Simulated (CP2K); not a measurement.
**C3H4IN (SMILES [H]/N=C(\I)C=C), run twice**

Wanted: energy and forces of C3H4IN, IPEA1-xTB.

Program for the calculation: CP2K 2026.2.

1 further run of the same task is left out (set aside as unsound or not needed).

## 1. The structure to begin with

C3H4IN: 9 atoms, total charge 0, spin state singlet. As SMILES, `[H]/N=C(\I)C=C`. The coordinates come from a GFN2-xTB relaxation. This is one conformer, not always the lowest.

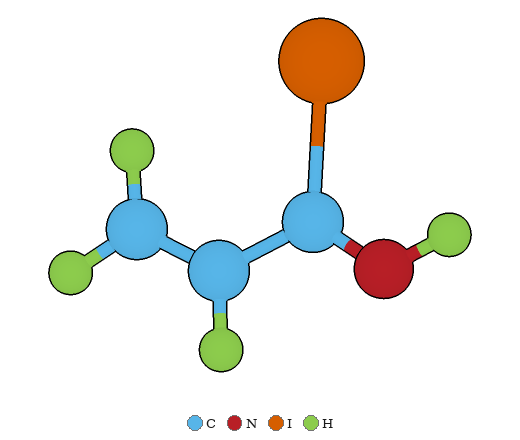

The structure, seen from a chosen angle (carbon blue, nitrogen red, iodine orange, hydrogen green).

## 2. First attempt

qs.inp

```
&FORCE_EVAL
  METHOD QS
  &DFT
    # Quickstep
    &QS
      METHOD XTB
      EPS_DEFAULT 1.0E-10
      &XTB
        GFN_TYPE TBLITE
        &TBLITE
          METHOD IPEA1
        &END TBLITE
        CHECK_ATOMIC_CHARGES F
      &END XTB
    &END QS
    # no periodic images
    &POISSON
      PERIODIC NONE
      POISSON_SOLVER ANALYTIC
    &END POISSON
    &SCF
      SCF_GUESS ATOMIC
      EPS_SCF 1.0E-07
      MAX_SCF 150
      ADDED_MOS 4
      &DIAGONALIZATION
        ALGORITHM STANDARD
      &END DIAGONALIZATION
      &MIXING
        METHOD DIRECT_P_MIXING
        ALPHA 0.4
      &END MIXING
      &SMEAR ON
        METHOD FERMI_DIRAC
        ELECTRONIC_TEMPERATURE [K] 300
      &END SMEAR
    &END SCF
    # extra output
    &PRINT
      &MOMENTS
        PERIODIC F
        REFERENCE COM
        MAX_MOMENT 1
      &END MOMENTS
      &MO ON
        ENERGIES T
        OCCUPATION_NUMBERS T
        NDIGITS 6
        &EACH
          QS_SCF 0
        &END EACH
        ADD_LAST NUMERIC
      &END MO
      &HIRSHFELD OFF
      &END HIRSHFELD
    &END PRINT
  &END DFT
  # structure
  &SUBSYS
    # vacuum box
    &CELL
      ABC 14.8 15.3 16.6
      PERIODIC NONE
    &END CELL
    &COORD
      UNIT bohr
      C     -0.1681100     1.6800988     2.4994463
      C     -0.7972566    -0.2393527     1.0188080
      C      0.2163169    -0.8245253    -1.4559206
      N     -0.4963177    -2.7103964    -2.6363191
      I      3.0546667     1.8160646    -2.9605961
      H     -1.0449808     1.9326985     4.3163612
      H      1.2291157     3.0648712     1.9732520
      H     -2.2072001    -1.6001823     1.6054168
      H      0.2137469    -3.1192575    -4.3604485
    &END COORD
    &TOPOLOGY
      &CENTER_COORDINATES
      &END CENTER_COORDINATES
    &END TOPOLOGY
  &END SUBSYS
  &PRINT
    &FORCES ON
    &END FORCES
  &END PRINT
&END FORCE_EVAL

&GLOBAL
  PROJECT_NAME qs
  RUN_TYPE SINGLE_POINT
  PRINT_LEVEL MEDIUM
&END GLOBAL
```

Run with:

```
$ OMP_NUM_THREADS=1 cp2k.psmp -i qs.inp -o qs.out
```

The program printed:

```text
*******************************************************************************
 *   ___                                                                       *
 *  /   \                                                                      *
 * [ABORT]                                                                     *
 *  \___/               invalid value for enumeration:SINGLE_POINT             *
 *    |                                                                        *
 *  O/|                                                                        *
 * /| |                                                                        *
 * / \                                     input/input_enumeration_types.F:215 *
 *******************************************************************************

 ===== Routine Calling Stack =====

            4 val_create_parsing
            3 section_vals_parse
            2 section_vals_parse
            1 read_input

Program received signal SIGABRT: Process abort signal.

Backtrace for this error:
#0  0x4a2a95e2f96f in ???
#1  0x4a2ab66e4cac in __pthread_kill_implementation
#2  0x4a2ab668bfb7 in raise
#3  0x4a2ab6675d37 in abort
#4  0x4a2a96502d83 in ???
#5  0x4a2a96504297 in ???
#6  0x4a2a96504497 in ???
#7  0x4a2a9666226f in ???
#8  0x4a2a9667183b in ???
#9  0x4a2a9667367b in ???
#10  0x4a2a966738f7 in ???
#11  0x4a2a95f49807 in ???
#12  0x4a2a967b4e8b in ???
#13  0x4a2a967b9d0b in ???
#14  0x4a2a95ed0db3 in ???
#15  0x4a2a95ecef13 in ???
#16  0x4a2ab6676573 in __libc_start_call_main
#17  0x4a2ab6676657 in __libc_start_main_impl
#18  0x4a2a95ecf06f in ???
#19  0xffffffffffffffff in ???
```

It took 0.18 s on 1 thread of Arm Neoverse V2, shared host.

## 3. What went wrong

The program refused the input.

The log says `\___/               invalid value for enumeration:SINGLE_POINT`. The fault: unknown run type.

## 4. Second attempt

job.inp

```
&GLOBAL
  PROJECT job
  RUN_TYPE ENERGY_FORCE
  PRINT_LEVEL MEDIUM
&END GLOBAL

&FORCE_EVAL
  METHOD QS
  &DFT
    &QS
      METHOD XTB
      EPS_DEFAULT 1.0E-10
      &XTB
        GFN_TYPE TBLITE
        &TBLITE
          METHOD IPEA1
        &END TBLITE
        CHECK_ATOMIC_CHARGES F
      &END XTB
    &END QS
    &POISSON
      PERIODIC NONE
      POISSON_SOLVER ANALYTIC
    &END POISSON
    &SCF
      SCF_GUESS ATOMIC
      EPS_SCF 1.0E-07
      MAX_SCF 150
      ADDED_MOS 4
      MAX_DIIS 8
      &DIAGONALIZATION
        ALGORITHM STANDARD
      &END DIAGONALIZATION
      &MIXING
        METHOD DIRECT_P_MIXING
        ALPHA 0.4
      &END MIXING
      &SMEAR ON
        METHOD FERMI_DIRAC
        ELECTRONIC_TEMPERATURE [K] 300
      &END SMEAR
    &END SCF
    &PRINT
      &MOMENTS
        PERIODIC F
        REFERENCE COM
        MAX_MOMENT 1
      &END MOMENTS
      &MO ON
        ENERGIES T
        OCCUPATION_NUMBERS T
        NDIGITS 6
        &EACH
          QS_SCF 0
        &END EACH
        ADD_LAST NUMERIC
      &END MO
      &HIRSHFELD OFF
      &END HIRSHFELD
    &END PRINT
  &END DFT
  &SUBSYS
    &CELL
      ABC 14.8 15.3 16.6
      PERIODIC NONE
    &END CELL
    &COORD
      UNIT bohr
      C     -0.1681100     1.6800988     2.4994463
      C     -0.7972566    -0.2393527     1.0188080
      C      0.2163169    -0.8245253    -1.4559206
      N     -0.4963177    -2.7103964    -2.6363191
      I      3.0546667     1.8160646    -2.9605961
      H     -1.0449808     1.9326985     4.3163612
      H      1.2291157     3.0648712     1.9732520
      H     -2.2072001    -1.6001823     1.6054168
      H      0.2137469    -3.1192575    -4.3604485
    &END COORD
    &TOPOLOGY
      &CENTER_COORDINATES
      &END CENTER_COORDINATES
    &END TOPOLOGY
  &END SUBSYS
  &PRINT
    &FORCES ON
    &END FORCES
  &END PRINT
&END FORCE_EVAL
```

Run with:

```
$ OMP_NUM_THREADS=1 cp2k.psmp -i job.inp > job.out 2>&1
```

The program printed:

```text
CP2K| version string:                                       CP2K version 2026.2
[...]
 GLOBAL| Method name                                                        CP2K
[...]
 GLOBAL| Run type                                                   ENERGY_FORCE
[...]
                             - Atoms:                                          9
[...]
                             - Spherical basis functions:                     37
[...]
 Number of electrons:                                                         28
[...]
  *** SCF run converged in    20 steps ***
[...]
  Fermi energy:                                                -0.29559906252973
[...]
 TB_DIPOLE| Moment [Debye]         -0.04914658       0.43999024       0.66212568
 TB_DIPOLE| Derivative [a.u.]       0.00000000       0.00000000       0.00000000
[...]
 ENERGY| Total FORCE_EVAL ( QS ) energy [hartree]            -17.174414863849876
 FORCES| Atomic forces [hartree/bohr]
 FORCES|   Atom     x               y               z               |f|
 FORCES|      1  9.62674566E-05 -2.51682021E-03 -3.82059274E-03   4.57608787E-03
 FORCES|      2  4.27938346E-03 -5.18038124E-04 -7.98196928E-03   9.07156656E-03
 FORCES|      3  9.18959932E-03  1.87672519E-02  8.12375999E-03   2.24199455E-02
 FORCES|      4 -1.96602771E-04 -4.03504028E-03 -4.60729539E-03   6.12759117E-03
 FORCES|      5 -1.49794514E-02 -1.51789608E-02  6.48645526E-03   2.22903324E-02
 FORCES|      6 -9.51960120E-04  2.67044932E-03  5.21181748E-03   5.93300675E-03
 FORCES|      7  1.43065012E-03  2.27423904E-03  6.20497621E-04   2.75752430E-03
 FORCES|      8 -2.20790320E-03 -1.34415616E-04  3.56278946E-03   4.19361095E-03
 FORCES|      9  3.34001717E-03 -1.32866528E-03 -7.59546240E-03   8.40310152E-03
 FORCES| Sum    -2.45897053E-16  2.52402266E-16 -2.11636264E-16
 FORCES| Total atomic force                                       4.11050085E-16
[...]
```

It took 0.22 s on 1 thread of Arm Neoverse V2, shared host.

## 5. Outcome

Level: IPEA1-xTB.

| quantity | value |
| --- | --- |
| total energy | -17.17441 Eh |
| dipole moment (from atomic charges alone) | 0.80 D |
| HOMO energy | -10.95 eV |
| LUMO energy | -7.15 eV |
| HOMO–LUMO gap | 3.80 eV |
| largest force on an atom | 1.153 eV/Å |

In words: The dipole comes from point charges on the atoms alone, without atomic dipoles, so it is partial. The largest force is 1.15 eV/Å: the shape isn't a stationary point for this species at this level.
